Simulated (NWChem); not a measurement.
**Property calculation of SnNH3F (part 1 of 2)**

The run: property calculation of SnNH3F, multiplicity 2. Method and program: wB97X/def2-SVPD, UKS, core potentials def2-SVPD (NWChem 7.3.0).

The geometry comes from this level: PBE0-D4/def2-TZVP.

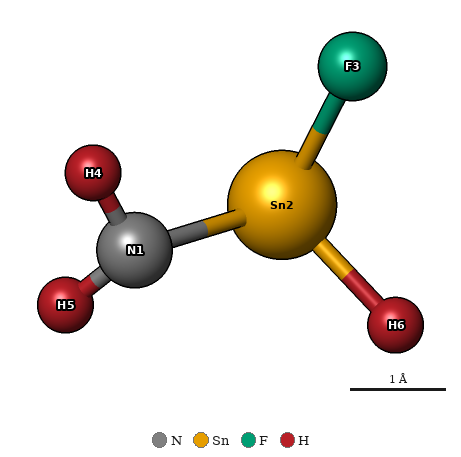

**Figure 1.** The structure (ball-and-stick view, seen at a tilt; atoms are numbered from 1 in the order of the input). Sticks mark near contacts. Bond lengths as drawn: F–Sn 1.94 Å, H–N 1.01 Å, H–Sn 1.75 Å and N–Sn 2.03 Å.

The input
```
start calc
memory 2200 mb

geometry noautosym nocenter noautoz
  load format xyz calc.xyz
end

basis spherical bse
  N library def2-SVPD
  Sn library def2-SVPD
  F library def2-SVPD
  H library def2-SVPD
end

ecp bse
  Sn library def2-SVPD
end

dft
  xc wb97x
  mult 2
  grid fine
  convergence energy 1e-08
  iterations 100
  mulliken
  noprint "final vectors analysis"
end

property
  dipole
  quadrupole
  mulliken
end

task dft property
```

File calc.xyz
```
6

N     -0.572300     0.218600    -0.844500
Sn     0.196000    -0.531800     0.883000
F      2.076100    -0.368700     0.452600
H     -0.046400    -0.061900    -1.664800
H     -1.552900     0.032100    -1.016500
H     -0.058500     0.647800     2.143900
```

Hardware: 1 thread of AMD EPYC (Zen 3), 16 GiB of memory available, shared host.

Command:
```bash
nwchem calc.nw > calc.out
```

Output
```
Northwest Computational Chemistry Package (NWChem) 7.3.0
             --------------------------------------------------------

           Job information
           ---------------

    nwchem branch   = 7.3.0
    use scalapack   = T
    input           = calc.nw
    prefix          = calc.
    data base       = ./calc.db
    status          = startup
    nproc           =        1

           Memory information
           ------------------

    heap     =     72089596 doubles =      550.0 Mbytes
    stack    =     72089601 doubles =      550.0 Mbytes
    global   =    144179200 doubles =     1100.0 Mbytes (distinct from heap & stack)
    total    =    288358397 doubles =     2200.0 Mbytes
    verify   = yes
    hardfail = no

           Directory information
           ---------------------

  0 permanent = .
  0 scratch   = .

                                NWChem Input Module
                                -------------------

 Scaling coordinates for geometry "geometry" by  1.889725989
 (inverse scale =  0.529177249)

                             Geometry "geometry" -> ""
                             -------------------------

 Output coordinates in angstroms (scale by  1.889725989 to convert to a.u.)

  No.       Tag          Charge          X              Y              Z
 ---- ---------------- ---------- -------------- -------------- --------------
    1 N                    7.0000    -0.57230000     0.21860000    -0.84450000
    2 Sn                  50.0000     0.19600000    -0.53180000     0.88300000
    3 F                    9.0000     2.07610000    -0.36870000     0.45260000
    4 H                    1.0000    -0.04640000    -0.06190000    -1.66480000
    5 H                    1.0000    -1.55290000     0.03210000    -1.01650000
    6 H                    1.0000    -0.05850000     0.64780000     2.14390000

      Atomic Mass
      -----------

      N                 14.003070
      Sn               117.901800
      F                 18.998400
      H                  1.007825

 Effective nuclear repulsion energy (a.u.)     274.0612657672

            Nuclear Dipole moment (a.u.)
            ----------------------------
        X                 Y               Z
 ---------------- ---------------- ----------------
    43.1254367854   -52.4589824156    78.9423583099

            XYZ format geometry
            -------------------
     6
 geometry
 N                    -0.57230000     0.21860000    -0.84450000
 Sn                    0.19600000    -0.53180000     0.88300000
 F                     2.07610000    -0.36870000     0.45260000
 H                    -0.04640000    -0.06190000    -1.66480000
 H                    -1.55290000     0.03210000    -1.01650000
 H                    -0.05850000     0.64780000     2.14390000

 ==============================================================================
                                internuclear distances
 ------------------------------------------------------------------------------
       center one      |      center two      | atomic units |  angstroms
 ------------------------------------------------------------------------------
    2 Sn               |   1 N                |     3.84393  |     2.03412
    3 F                |   2 Sn               |     3.65779  |     1.93562
    4 H                |   1 N                |     1.91613  |     1.01397
    5 H                |   1 N                |     1.91408  |     1.01289
    6 H                |   2 Sn               |     3.29815  |     1.74531
 ------------------------------------------------------------------------------
                         number of included internuclear distances:          5
 ==============================================================================

 ==============================================================================
                                 internuclear angles
 ------------------------------------------------------------------------------
        center 1       |       center 2       |       center 3       |  degrees
 ------------------------------------------------------------------------------
    2 Sn               |   1 N                |   4 H                |   112.90
    2 Sn               |   1 N                |   5 H                |   116.23
    4 H                |   1 N                |   5 H                |   108.29
    1 N                |   2 Sn               |   3 F                |    98.45
    1 N                |   2 Sn               |   6 H                |   108.01
    3 F                |   2 Sn               |   6 H                |   104.20
 ------------------------------------------------------------------------------
                            number of included internuclear angles:          6
 ==============================================================================

                      Basis "ao basis" -> "" (spherical)
                      -----
  [basis functions not shown]

 Summary of "ao basis" -> "" (spherical)
 ------------------------------------------------------------------------------
       Tag                 Description            Shells   Functions and Types
 ---------------- ------------------------------  ------  ---------------------
 N                         def2-SVPD                 8       20   4s2p2d
 Sn                        def2-SVPD                12       32   5s4p3d
 F                         def2-SVPD                 9       23   4s3p2d
 H                         def2-SVPD                 4        8   2s2p

                 ECP       "ecp basis" -> "" (cartesian)
                -----
  [basis functions not shown]

                              NWChem Property Module
                              ----------------------

  itol2e modified to match energy
  convergence criterion.

                                 NWChem DFT Module
                                 -----------------

 Summary of "ao basis" -> "ao basis" (spherical)
 ------------------------------------------------------------------------------
       Tag                 Description            Shells   Functions and Types
 ---------------- ------------------------------  ------  ---------------------
 N                         def2-SVPD                 8       20   4s2p2d
 Sn                        def2-SVPD                12       32   5s4p3d
 F                         def2-SVPD                 9       23   4s3p2d
 H                         def2-SVPD                 4        8   2s2p

  int_init: cando_txs set to always be  F
  Caching 1-el integrals

            General Information
            -------------------
          SCF calculation type: DFT
          Wavefunction type:  spin polarized.
          No. of atoms     :     6
          No. of electrons :    41
           Alpha electrons :    21
            Beta electrons :    20
          Charge           :     0
          Spin multiplicity:     2
          Use of symmetry is: off; symmetry adaption is: off
          Maximum number of iterations: 100
          This is a Direct SCF calculation.
          AO basis - number of functions:    99
                     number of shells:    41
          Convergence on energy requested:  1.00D-08
          Convergence on density requested:  1.00D-05
          Convergence on gradient requested:  5.00D-04

              XC Information
              --------------
                       wb97x  Method XC Functional
                     Hartree-Fock (Exact) Exchange  1.000
                         wb97x Exchange Functional  1.000
                      wb97x Correlation Functional  1.000

           Range-Separation Parameters
           ---------------------------
           Alpha           :  0.16
           Beta            :  0.84
           Gamma           :  0.30
           Short-Range HF  :     F

             Grid Information
             ----------------
          Grid used for XC integration:  fine
          Radial quadrature: Mura-Knowles
          Angular quadrature: Lebedev.
          Tag              B.-S. Rad. Rad. Pts. Rad. Cut. Ang. Pts.
          ---              ---------- --------- --------- ---------
          N                   0.65       70          11.0       590
          Sn                  1.45      141          10.0       974
          F                   0.50       70          11.0       590
          H                   0.35       60          12.0       590
          Grid pruning is: on
          Number of quadrature shells:   461
          Spatial weights used:  Erf1

          Convergence Information
          -----------------------
          Convergence aids based upon iterative change in
          total energy or number of iterations.
          Levelshifting, if invoked, occurs when the
          HOMO/LUMO gap drops below (HL_TOL):  1.00D-02
          DIIS, if invoked, will attempt to extrapolate
          using up to (NFOCK): 10 stored Fock matrices.

                    Damping( 0%)  Levelshifting(0.5)       DIIS
                  --------------- ------------------- ---------------
          dE  on:    start            ASAP                start
          dE off:    2 iters        100 iters           100 iters

      Screening Tolerance Information
      -------------------------------
          Density screening/tol_rho:  1.00D-11
          AO Gaussian exp screening on grid/accAOfunc:  18
          CD Gaussian exp screening on grid/accCDfunc:  20
          XC Gaussian exp screening on grid/accXCfunc:  20
          Schwarz screening/accCoul:  1.00D-09

      Superposition of Atomic Density Guess
      -------------------------------------

 Sum of atomic energies:        -404.13231071

      Non-variational initial energy
      ------------------------------

 Total energy =    -368.773010
 1-e energy   =    -857.663948
 2-e energy   =     354.503510
 HOMO         =      -0.167403
 LUMO         =       0.023516

   Time after variat. SCF:      0.8

     ---------------------------------------------
      Total Density - Mulliken Population Analysis
     ---------------------------------------------

    Atom       Charge   Shell Charges
 -----------   ------   -------------------------------------------------------
    1 N    7     7.63   1.99  1.06  0.44 -0.05  2.53  1.68  0.01 -0.02
    2 Sn  22    20.80   0.42  1.60  0.97  0.45  0.04  2.73  3.26  0.74  0.48  9.77  0.31  0.03
    3 F    9     9.80   1.99  1.16  0.80 -0.01  3.56  2.18  0.11  0.00  0.00
    4 H    1     0.87   0.62  0.15  0.04  0.05
    5 H    1     0.89   0.62  0.17  0.04  0.05
    6 H    1     1.02   0.62  0.38  0.01  0.01

     --------------------------------------------
      Spin Density - Mulliken Population Analysis
     --------------------------------------------

    Atom       Charge   Shell Charges
 -----------   ------   -------------------------------------------------------
    1 N    7     0.16   0.00  0.00 -0.00  0.03  0.09  0.04  0.00 -0.00
    2 Sn  22     0.69   0.01 -0.00  0.12  0.14  0.02  0.01 -0.01  0.18  0.21  0.00  0.01  0.01
    3 F    9    -0.01   0.00  0.00 -0.00 -0.02  0.02  0.00 -0.01  0.00 -0.00
    4 H    1    -0.01  -0.00 -0.01  0.00 -0.00
    5 H    1    -0.01   0.00 -0.01  0.00 -0.00
    6 H    1     0.18   0.10  0.06 -0.00  0.01
   Time prior to 1st pass:      0.8

 Grid_pts file          = ./calc.gridpts.0
 Record size in doubles =  12289        No. of grid_pts per rec  =   3070
 Max. records in memory =    162        Max. recs in file   = *********

           Memory utilization after 1st SCF pass:
           Heap Space remaining (MW):       36.54            36538612
          Stack Space remaining (MW):       72.09            72088572
```

The NWChem run behind this (6 atoms in its input) took 91 s of wall time on one thread of AMD EPYC 7R43 (Zen 3). The machine was shared, so the time is rough.
